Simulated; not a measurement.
## Simulated STM of tetragonal PbO, 3 layers, AA

What would an STM show on tetragonal PbO, 3 layers, AA at several biases?

Program: an electronic-structure code. Level of theory: plane-wave DFT, LDA, built-in PAW, in the first sound run; inputs show where later runs differ. Results are calculated unless marked as measured.

## Step 1: The starting structure

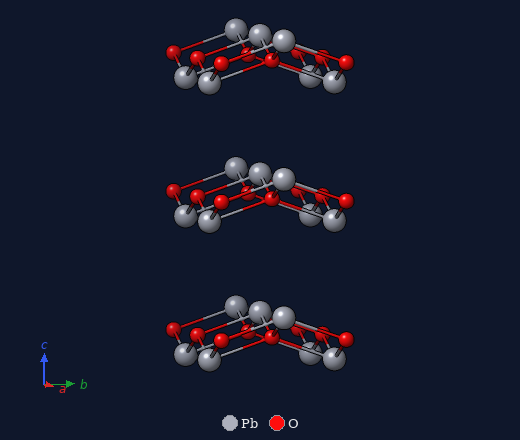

The starting structure, seen from the side, with the c axis up (lead light grey, oxygen red). 2×1×1 cells are drawn. Some periodic images of atoms are drawn too.

The cell holds 12 atoms: 6 Pb and 6 O. Its edges and angles: a = 4.050 Å, b = 4.050 Å, c = 51.443 Å, α = 90.0°, β = 90.0°, γ = 90.0°. Vacuum lies along c.

As a file:

```cif
data_structure
_symmetry_space_group_name_H-M 'P 1'
_symmetry_Int_Tables_number 1
_cell_length_a 4.0500
_cell_length_b 4.0500
_cell_length_c 51.4426
_cell_angle_alpha 90.000
_cell_angle_beta 90.000
_cell_angle_gamma 90.000
_cell_volume 843.79
loop_
_atom_site_label
_atom_site_type_symbol
_atom_site_fract_x
_atom_site_fract_y
_atom_site_fract_z
_atom_site_occupancy
Pb1 Pb 0.50000 0.00000 0.40045 1
O2 O 0.00000 0.00000 0.41419 1
O3 O 0.50000 0.50000 0.41419 1
Pb4 Pb 0.00000 0.50000 0.42794 1
Pb5 Pb 0.50000 0.00000 0.48625 1
O6 O 0.00000 0.00000 0.50000 1
O7 O 0.50000 0.50000 0.50000 1
Pb8 Pb 0.00000 0.50000 0.51375 1
Pb9 Pb 0.50000 0.00000 0.57206 1
O10 O 0.00000 0.00000 0.58581 1
O11 O 0.50000 0.50000 0.58581 1
Pb12 Pb 0.00000 0.50000 0.59955 1
```

## Step 2: Relaxing the slab

The starting cell is a guess, so the in-plane lattice and the atoms are relaxed first, with the slab cut off from its images along the normal.

input.yaml

```yaml
crystal:
  lattice:
    - [4.05, 0.0, 0.0]
    - [0.0, 4.05, 0.0]
    - [0.0, 0.0, 51.4426406866]
  atoms:
    - { symbol: Pb, position: [0.5, 0.0, 0.400446006] }
    - { symbol: O, position: [0.0, 0.0, 0.4141915441] }
    - { symbol: O, position: [0.5, 0.5, 0.4141915441] }
    - { symbol: Pb, position: [0.0, 0.5, 0.4279370823] }
    - { symbol: Pb, position: [0.5, 0.0, 0.4862544618] }
    - { symbol: O, position: [0.0, 0.0, 0.5] }
    - { symbol: O, position: [0.5, 0.5, 0.5] }
    - { symbol: Pb, position: [0.0, 0.5, 0.5137455382] }
    - { symbol: Pb, position: [0.5, 0.0, 0.5720629177] }
    - { symbol: O, position: [0.0, 0.0, 0.5858084559] }
    - { symbol: O, position: [0.5, 0.5, 0.5858084559] }
    - { symbol: Pb, position: [0.0, 0.5, 0.599553994] }
  periodic: [true, true, false]
kpoints:
  mp_grid: { grid: [7, 7, 1] }
hamiltonian:
  xc: lda
scf:
  occupations: { method: fermi_dirac, width: 0.05 }
  convergence: { dr2_threshold: 1.0e-09 }
relax:
  f_tol: 0.015
  max_steps: 90
  cell: {}
output:
  write_potential: true
  write_density: true
  volumetric_format: npy
```

The run is started by

```console
$ dft run input.yaml --threads 4 --pin off --max-ram 6144MiB --backend cpu --events-out ev --progress --plain --runs-dir out
```

Numbers of over 12 decimals in the logs are rounded to 6 here.

Output:

```text
Warning: relax.cell: scf.convergence.dr2_threshold = 1e-9 eV is looser than the 2.9285113632e-10 eV advised for a relaxation that steers and ends on the stress (1e-10 eV for each atom of the cell: 12, times the square of relax.cell.stress_2d_tol = 0.05 N/m over 20.2 Å (the atoms' height at the walk's start and 5 Å past either face), 2.470e-2 GPa, over a crystal's default 0.05). What an SCF threshold leaves in a stress goes as its square root, and in the free energy as the threshold itself, and one threshold admits the most on a small cell: [figures from the program's tests cut] Set scf.convergence.dr2_threshold to 2.9285113632e-10 eV or tighter. [rest of the remark cut]
Engine: dft, aarch64-unknown-linux-gnu
Pseudopotentials: kind: paw
Pseudopotential: Pb, paw, valence charge 14, recommended cutoff 420 eV (normal), Pb.paw
Pseudopotential: O, paw, valence charge 6, recommended cutoff 420 eV (normal), O.paw
Functional definition: SPW92
  exchange = slater_x
  correlation = pw_c
Crystal: 12 atoms, lattice volume = 843.788 Å³
Basis set: ecut = 420 eV, 16571 PW (Γ)
Bands: 72, of which v1, the nominal top of the filled ones, is band 60 counted from 1 (59 counted from 0)
Symmetry: 16 space group operations
Space group: P4/nmm (ITA 129), of the structure as read, at distance tolerance 9.4e-5 Å
k-points: 10 of 49
Non-local potential: Pb, projectors of the file, l = 0: 2, l = 1: 2, l = 2: 2, l = 3: 2
Non-local potential: O, projectors of the file, l = 0: 2, l = 1: 2, l = 2: 1
PAW form: soft (Blöchl's): semilocal exchange-correlation on the pseudo side does not see the compensation charge
PAW frozen core: Pb, regenerated for the run's functional, and the local potential with it (the file was generated under x = pbe(κ = 0.804, μ = 0.219515), c = pbe(β = 0.066725))
PAW frozen core: O, regenerated for the run's functional, and the local potential with it (the file was generated under x = pbe(κ = 0.804, μ = 0.219515), c = pbe(β = 0.066725))
PAW one-centre angular grid: Pb, 590 points (default); XC on 64 Gauss nodes
PAW one-centre angular grid: O, 110 points (default); XC on 64 Gauss nodes
Initial density: superposition of atomic densities (neutral atoms: chi_scale 0, normalization atom), corrected by the library's trained network
Initial wavefunctions: pseudopotential atomic-orbital guess
Functional: x = slater, c = lda
SCF iter   1: F=—  HF=-72935.600957 eV  |F-HF|=—  |Δ(HF+E_count)|=         —  Δρ=8.63e-3  dr2=6.24e-1  ethr=1.77e-3  ⟨swp⟩=14.4  Hψ=5101  notcnv=0  defer=9
preconditioner: auto → Resta (q_TF=auto, 1.971 Å⁻¹)  ε∞=1.8  [insulator: Δε(μ)=0.706 eV  Ē_g=15.649 eV  σ=0.050 eV  W_gap=1.00  n_scr=108 (ndim 8)  ℏωp=14.0 eV  f_vac=0.732  D(μ)=0.00/eV (n_scr^D=0)  ε∞_Penn≈1.8  vacuum switching on, ρ_ref=1.8e-2 e/Å³]
SCF iter   2: F=—  HF=-72935.536799 eV  |F-HF|=—  |Δ(HF+E_count)|=   6.42e-2  Δρ=6.14e-3  dr2=2.92e-1  ethr=5.20e-4  ⟨swp⟩=4.1  Hψ=1860  notcnv=0  defer=50
SCF iter   3: F=—  HF=-72935.472732 eV  |F-HF|=—  |Δ(HF+E_count)|=   6.41e-2  Δρ=1.33e-3  dr2=7.00e-3  ethr=2.43e-4  ⟨swp⟩=3.6  Hψ=1506  notcnv=0  defer=50
SCF iter   4: F=—  HF=-72935.473530 eV  |F-HF|=—  |Δ(HF+E_count)|=   7.98e-4  Δρ=6.99e-4  dr2=4.95e-3  ethr=5.83e-6  ⟨swp⟩=3.2  Hψ=2092  notcnv=0  defer=50
SCF iter   5: F=—  HF=-72935.472656 eV  |F-HF|=—  |Δ(HF+E_count)|=   8.74e-4  Δρ=1.73e-4  dr2=2.35e-4  ethr=4.13e-6  ⟨swp⟩=2.3  Hψ=916  notcnv=0  defer=50
SCF iter   6: F=—  HF=-72935.472736 eV  |F-HF|=—  |Δ(HF+E_count)|=   7.96e-5  Δρ=1.00e-4  dr2=8.02e-5  ethr=1.96e-7  ⟨swp⟩=3.4  Hψ=1694  notcnv=0  defer=50
SCF iter   7: F=—  HF=-72935.472723 eV  |F-HF|=—  |Δ(HF+E_count)|=   1.22e-5  Δρ=3.41e-5  dr2=9.70e-6  ethr=6.68e-8  ⟨swp⟩=2.8  Hψ=1101  notcnv=0  defer=50
SCF iter   8: F=—  HF=-72935.473007 eV  |F-HF|=—  |Δ(HF+E_count)|=   2.84e-4  Δρ=6.21e-6  dr2=3.30e-7  ethr=8.08e-9  ⟨swp⟩=3.2  Hψ=1500  notcnv=0  defer=50
SCF iter   9: F=—  HF=-72935.473007 eV  |F-HF|=—  |Δ(HF+E_count)|=   3.42e-8  Δρ=1.47e-6  dr2=4.37e-8  ethr=2.75e-10  ⟨swp⟩=3.5  Hψ=1818  notcnv=0  defer=50
SCF iter  10: F=—  HF=-72935.473007 eV  |F-HF|=—  |Δ(HF+E_count)|=   3.10e-9  Δρ=8.64e-7  dr2=1.34e-8  ethr=3.64e-11  ⟨swp⟩=3.0  Hψ=1448  notcnv=0  defer=50
SCF iter  11: F=-72935.473007 eV  HF=-72935.473007 eV  |F-HF|=2.76e-10  |Δ(HF+E_count)|=   2.05e-9  Δρ=2.92e-7  dr2=6.48e-10  ethr=1.00e-12  ⟨swp⟩=11.0  Hψ=7190  notcnv=0
SCF 1 converged in 11 iterations: F = -72935.473007 eV  dr2 = 6.48e-10
  greatest PAW one-centre occupation: 0.988 electrons in one spin orbital (limit 2), on the Pb atom at site 11 (counted from 0), in its partial waves of l = 2
relax step   1: F+E_penalty+E_count = -72935.47300705 eV  Δ(F+E_penalty+E_count) = +0.000e0 eV  max|allowed force component| = 5.841e0 eV/Å  Δτ_max = 0.0000 Å  P = +51.018 N/m  Ω = 843.788 Å³  fix = [c, alpha, beta]  reactions: c +0.000 N/m  (11 SCF iters, accepted)
Crystal: 12 atoms, lattice volume = 871.590 Å³
Basis set: ecut = 420 eV, 17027 PW (Γ)
Initial density: handed on by an earlier stage of this run
Initial wavefunctions: those handed on with the density
iter 1 solved again at ethr=3.48e-4 eV; its pass at ethr=3.10e-3 eV (dr2=4.17e-1 eV) is discarded
SCF iter   1: F=—  HF=-72941.398543 eV  |F-HF|=—  |Δ(HF+E_count)|=         —  Δρ=8.31e-3  dr2=4.24e-1  ethr=3.48e-4  ⟨swp⟩=4.0  Hψ=5401  notcnv=0  defer=2
preconditioner: auto → Resta (q_TF=auto, 1.961 Å⁻¹)  ε∞=1.8  [insulator: Δε(μ)=1.068 eV  Ē_g=15.216 eV  σ=0.050 eV  W_gap=1.00  n_scr=116 (ndim 8)  ℏωp=13.8 eV  f_vac=0.727  D(μ)=0.00/eV (n_scr^D=0)  ε∞_Penn≈1.8  vacuum switching on, ρ_ref=1.7e-2 e/Å³]
SCF iter   2: F=—  HF=-72941.319587 eV  |F-HF|=—  |Δ(HF+E_count)|=   7.90e-2  Δρ=3.76e-3  dr2=1.51e-1  ethr=3.48e-4  ⟨swp⟩=3.7  Hψ=1573  notcnv=0
SCF iter   3: F=—  HF=-72941.290630 eV  |F-HF|=—  |Δ(HF+E_count)|=   2.90e-2  Δρ=2.34e-3  dr2=3.21e-2  ethr=1.26e-4  ⟨swp⟩=3.0  Hψ=1333  notcnv=0  defer=12
SCF iter   4: F=—  HF=-72941.284600 eV  |F-HF|=—  |Δ(HF+E_count)|=   6.03e-3  Δρ=9.30e-4  dr2=5.91e-3  ethr=2.68e-5  ⟨swp⟩=3.2  Hψ=1576  notcnv=0  defer=16
SCF iter   5: F=—  HF=-72941.283343 eV  |F-HF|=—  |Δ(HF+E_count)|=   1.26e-3  Δρ=2.40e-4  dr2=5.06e-4  ethr=4.93e-6  ⟨swp⟩=2.5  Hψ=1354  notcnv=0  defer=16
SCF iter   6: F=—  HF=-72941.283242 eV  |F-HF|=—  |Δ(HF+E_count)|=   1.01e-4  Δρ=5.94e-5  dr2=2.77e-5  ethr=4.21e-7  ⟨swp⟩=3.0  Hψ=1440  notcnv=0  defer=16
SCF iter   7: F=—  HF=-72941.283242 eV  |F-HF|=—  |Δ(HF+E_count)|=   2.24e-7  Δρ=3.51e-5  dr2=1.77e-5  ethr=2.31e-8  ⟨swp⟩=3.4  Hψ=1616  notcnv=0  defer=16
[...]
relax step   6: F+E_penalty+E_count = -72943.45327667 eV  Δ(F+E_penalty+E_count) = -3.243e-2 eV  max|allowed force component| = 5.616e-2 eV/Å  Δτ_max = 0.1913 Å  P = -0.119 N/m  Ω = 798.505 Å³  energy of the carried Pulay correction = +3.182e-2 eV  fix = [c, alpha, beta]  reactions: c +0.000 N/m  (11 SCF iters, accepted)
relax step   7: F+E_penalty+E_count = -72943.45487298 eV  Δ(F+E_penalty+E_count) = -1.596e-3 eV  max|allowed force component| = 4.536e-3 eV/Å  Δτ_max = 0.0345 Å  P = +0.058 N/m  Ω = 797.857 Å³  energy of the carried Pulay correction = +3.228e-2 eV  fix = [c, alpha, beta]  reactions: c +0.000 N/m  (10 SCF iters, accepted)
relax step   8: F+E_penalty+E_count = -72943.45471092 eV  Δ(F+E_penalty+E_count) = +1.621e-4 eV  max|allowed force component| = 3.207e-3 eV/Å  Δτ_max = 0.0077 Å  P = -0.024 N/m  Ω = 798.126 Å³  energy of the carried Pulay correction = +3.209e-2 eV  fix = [c, alpha, beta]  reactions: c +0.000 N/m  (9 SCF iters, accepted)
relax step   9: F+E_penalty+E_count = -72943.42912258 eV  Δ(F+E_penalty+E_count) = +2.559e-2 eV  max|allowed force component| = 3.639e-3 eV/Å  Δτ_max = 0.0000 Å  P = -0.288 N/m  Ω = 798.126 Å³  fix = [c, alpha, beta]  reactions: c +0.000 N/m  stress off target by 2.88e-1 N/m on what of the cell is left free  SCF on the basis re-selected at this cell (its energy is not comparable with the rows above)  (8 SCF iters)
relax step  10: F+E_penalty+E_count = -72943.43133148 eV  Δ(F+E_penalty+E_count) = -2.209e-3 eV  max|allowed force component| = 1.966e-3 eV/Å  Δτ_max = 0.0117 Å  P = +0.017 N/m  Ω = 795.758 Å³  energy of the carried Pulay correction = +1.841e-3 eV  fix = [c, alpha, beta]  reactions: c +0.000 N/m  (9 SCF iters, accepted)
iter 1 solved again at ethr=2.19e-7 eV; its pass at ethr=3.10e-3 eV (dr2=2.62e-4 eV) is discarded
SCF iter   1: F=—  HF=-72943.429577 eV  |F-HF|=—  |Δ(HF+E_count)|=         —  Δρ=1.32e-5  dr2=2.51e-7  ethr=2.19e-7  ⟨swp⟩=6.0  Hψ=7485  notcnv=0
preconditioner: auto → Resta (q_TF=auto, 1.990 Å⁻¹)  ε∞=1.9  [insulator: Δε(μ)=1.698 eV  Ē_g=15.070 eV  σ=0.050 eV  W_gap=1.00  n_scr=108 (ndim 8)  ℏωp=14.4 eV  f_vac=0.695  D(μ)=0.00/eV (n_scr^D=0)  ε∞_Penn≈1.9  vacuum switching on, ρ_ref=1.6e-2 e/Å³]
SCF iter   2: F=—  HF=-72943.429464 eV  |F-HF|=—  |Δ(HF+E_count)|=   1.13e-4  Δρ=6.79e-6  dr2=2.06e-7  ethr=2.09e-10  ⟨swp⟩=4.7  Hψ=2561  notcnv=0
SCF iter   3: F=—  HF=-72943.429464 eV  |F-HF|=—  |Δ(HF+E_count)|=   2.26e-8  Δρ=3.90e-6  dr2=2.38e-8  ethr=1.72e-10  ⟨swp⟩=2.2  Hψ=919  notcnv=0
SCF iter   4: F=—  HF=-72943.429464 eV  |F-HF|=—  |Δ(HF+E_count)|=   2.91e-9  Δρ=1.72e-6  dr2=6.08e-9  ethr=1.99e-11  ⟨swp⟩=3.9  Hψ=1570  notcnv=0
SCF iter   5: F=—  HF=-72943.429464 eV  |F-HF|=—  |Δ(HF+E_count)|=  1.46e-11  Δρ=5.12e-7  dr2=1.01e-9  ethr=1.00e-12  ⟨swp⟩=16.0  Hψ=6776  notcnv=0
SCF iter   6: F=-72943.429464 eV  HF=-72943.429464 eV  |F-HF|=5.82e-11  |Δ(HF+E_count)|=  1.46e-11  Δρ=1.87e-7  dr2=1.51e-10  ethr=1.00e-12  ⟨swp⟩=9.2  Hψ=4564  notcnv=0
SCF 11 converged in 6 iterations: F = -72943.429464 eV  dr2 = 1.51e-10
relax step  11: F+E_penalty+E_count = -72943.42946436 eV  Δ(F+E_penalty+E_count) = +1.867e-3 eV  max|allowed force component| = 2.006e-3 eV/Å  Δτ_max = 0.0000 Å  P = +0.004 N/m  Ω = 795.758 Å³  fix = [c, alpha, beta]  reactions: c +0.000 N/m  stress off target by 4.48e-3 N/m on what of the cell is left free  SCF on the basis re-selected at this cell (its energy is not comparable with the rows above)  (6 SCF iters)
basis re-selected at this cell: Δ(F+E_penalty+E_count) = +1.867e-3 eV, ΔP = -0.012 N/m vs the last step (what re-selecting the basis moved, of the pressure what is left beyond the Pulay correction that the steps carried, after the strain that the cell walked since its last selection, with what the two solves' SCF thresholds leave and, on support functions, any second-order correction that the steps lacked; it is no m [...]
WARN: The output density's exchange-correlation potential varies sharply where the density is thin. Do not read a vacuum level from v_tot or v_xc, or from such a field of the output density. On a cell that repeats whose density bears no net charge and no dipole along the vacuum's axis use v_es (v_loc + v_h of the components); under efield.dipole_correction with no amplitude use v_es + v_field, which holds any externa [...]
SCF converged after 6 iterations
Free energy (F): -72943.429464 eV
Harris-Foulkes:  -72943.429464 eV  (|F-HF|=5.82e-11)
Internal energy: -72943.429464 eV  (E = F + TS)
E sigma→0 (E₀):  -72943.429464 eV
Entropy (-TS):   -0.000000 eV (-0.000 meV/atom)
Fermi energy:    -3.635865 eV
--- Per-component energies (eV) ---
  E_band       = -1862.312532
  E_kinetic    = 2785.131851
  E_local      = -688911.864892  (includes V_loc(G=0)·N_el)
  E_nonlocal   = 2430.958224
  E_hartree    = 342720.517179
  E_xc         = -1748.309186
  E_vxc        = -1358.980442  (∫ρ·V_xc dr)
  E_paw        = -61503.809944  (= ΣΔE_a)
  E_vpaw       = -2248.608213  (= ΣTr[D̂ρ^β])
  E_aug_tail   = 0.014803  (compensation charges beyond the density's cutoff)
  E_ewald      = 331283.817255
  E_core_change = 0.115247  (= ΣΔE_core)
  E_smearing   = -0.000000  (= −TS)
  E_closure    = 0.000000  (closes the sum)
  Σ components = -72943.429464   (vs F -72943.429464, Δ=0.00e0)
--- Forces (eV/Å), atoms counted from 1 ---
  atom   1  Pb     0.00000000     0.00000000    -0.00122378
  atom   2  O      0.00000000     0.00000000     0.00012484
  atom   3  O      0.00000000     0.00000000     0.00012484
  atom   4  Pb    -0.00000000     0.00000000     0.00122664
  atom   5  Pb     0.00000000     0.00000000     0.00200577
  atom   6  O      0.00000000     0.00000000    -0.00000000
  atom   7  O      0.00000000     0.00000000    -0.00000000
  atom   8  Pb     0.00000000     0.00000000    -0.00200577
  atom   9  Pb     0.00000000     0.00000000    -0.00122664
  atom  10  O      0.00000000     0.00000000    -0.00012484
  atom  11  O      0.00000000     0.00000000    -0.00012484
  atom  12  Pb     0.00000000     0.00000000     0.00122378
  max |Σ_I F_I| component: 1.11e-16 eV/Å
--- 2D stress c σ (N/m, compression-positive) ---
        0.004485       0.000000       0.000000
        0.000000       0.004485       0.000000
        0.000000       0.000000       0.000000
  P = ½ c Tr σ = 0.0045 N/m
--- Band table (eV; the first three rows and the last of 10) ---
  k-point 0: bands = [... 56 lower, -6.1571, -5.2659, -4.8556, -4.4996, -2.4423, -2.3982, -2.2759, -2.0305, ... 8 higher]
  k-point 1: bands = [... 56 lower, -5.9665, -5.2465, -4.8194, -4.4867, -1.9857, -1.9802, -1.8036, -1.5086, ... 8 higher]
  k-point 2: bands = [... 56 lower, -5.8262, -5.2712, -4.9877, -4.8154, -1.9724, -1.4956, -1.2094, -1.1885, ... 8 higher]
  k-point 9: bands = [... 56 lower, -5.7375, -5.5391, -5.5281, -5.5281, -2.7885, -2.7485, -2.1055, -2.0151, ... 8 higher]
  the weakly bound empty levels are not read free of the cell's end (no_gap_told)
--- Relaxed structure (9 steps of the walk, 9 accepted, 2 SCFs on fresh bases) ---
  F+E_penalty+E_count = -72943.42946436 eV   max|allowed force component| = 2.006e-3 eV/Å   (the final SCF, on the basis selected at the relaxed cell)
  cell:  # Å, volume = 795.7582 Å³
    - [3.933045, 0, 0.0]
    - [0, 3.933045, 0.0]
    - [0.0, 0.0, 51.4426406866]
  atoms:
    - { symbol: Pb, position: [0.5, 0, 0.381520] }
    - { symbol: O, position: [0, 0, 0.404544] }
    - { symbol: O, position: [0.5, 0.5, 0.404544] }
    - { symbol: Pb, position: [0, 0.5, 0.427581] }
    - { symbol: Pb, position: [0.5, 0, 0.477014] }
    - { symbol: O, position: [0, 0, 0.5] }
    - { symbol: O, position: [0.5, 0.5, 0.5] }
    - { symbol: Pb, position: [0, 0.5, 0.522986] }
    - { symbol: Pb, position: [0.5, 0, 0.572419] }
    - { symbol: O, position: [0, 0, 0.595456] }
    - { symbol: O, position: [0.5, 0.5, 0.595456] }
    - { symbol: Pb, position: [0, 0.5, 0.618480] }
```

The job ended after 2.1 min (4 threads of Arm Neoverse V2, shared host; peak memory 1.5 GiB; 8.1 min of CPU time).

Step by step:

```csv
step,energy less that of the first step (eV),largest force component (eV/Å),volume (Å³)
1,0.0000,5.8415,843.79
2,-5.8105,2.8369,871.59
3,-7.6616,0.5574,854.28
4,-7.8467,0.4093,825.81
5,-7.9478,0.0395,810.78
6,-7.9803,0.0562,798.50
7,-7.9819,0.0045,797.86
8,-7.9817,0.0032,798.13
9*,-7.9561,0.0036,798.13
10,-7.9583,0.0020,795.76
11*,-7.9565,0.0020,795.76
```

Relaxation steps marked * repeat the geometry before them on a plane-wave basis chosen anew for their cell, so energy and pressure can jump there.

Forces are held to the 16 operations that the run works with; a distortion that breaks them can't arise in this run.

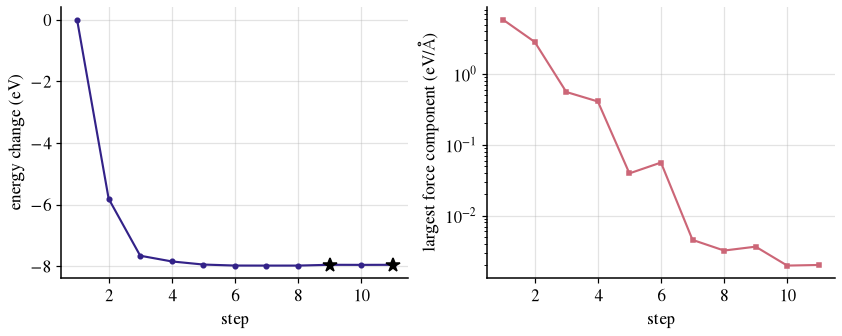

Energy and largest force along the relaxation. Stars mark steps on a basis chosen anew.

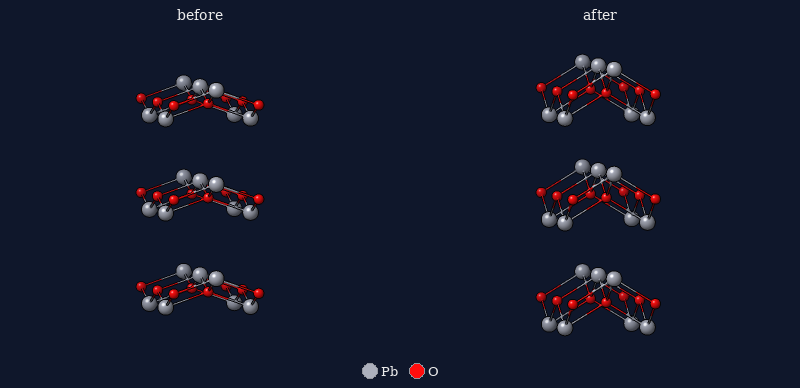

Before and after, at one scale.

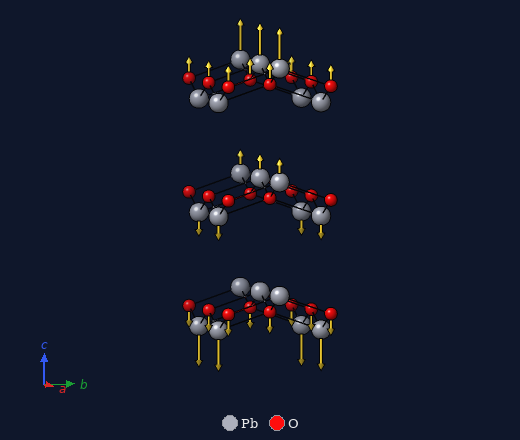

Displacements in the relaxation, exaggerated, measured against the changing cell; the longest in the cell stands for 0.97 Å. 2×1×1 cells are drawn. Some periodic images of atoms are drawn too.

```
cell as run  before  after  change
      a (Å)   4.050  3.933  -2.9 %
      b (Å)   4.050  3.933  -2.9 %
```

The atoms that moved most (Å, along periodic axes as changes of fractional coordinates times the final cell, across vacuum about the mean position):

```csv
atom,dx,dy,dz,length
Pb1,0.000,0.000,-0.974,0.974
Pb12,0.000,0.000,0.974,0.974
O3,0.000,0.000,-0.496,0.496
O2,0.000,0.000,-0.496,0.496
O10,0.000,0.000,0.496,0.496
O11,0.000,0.000,0.496,0.496
Pb8,0.000,0.000,0.475,0.475
Pb5,0.000,0.000,-0.475,0.475
```

The lattice constant a goes from 4.050 to 3.933 Å.

(Continued in part 2 of 3.)

[Logs are printed without paths, hosts, clocks, repeated set-up lines and the standing remarks that a program may print on its own settings, such as how far it seeks lower states.]

[Hosts, paths, dates, database ids (printed as entryN), source tags and the programs' standing remarks are cut or masked in the printed files.]
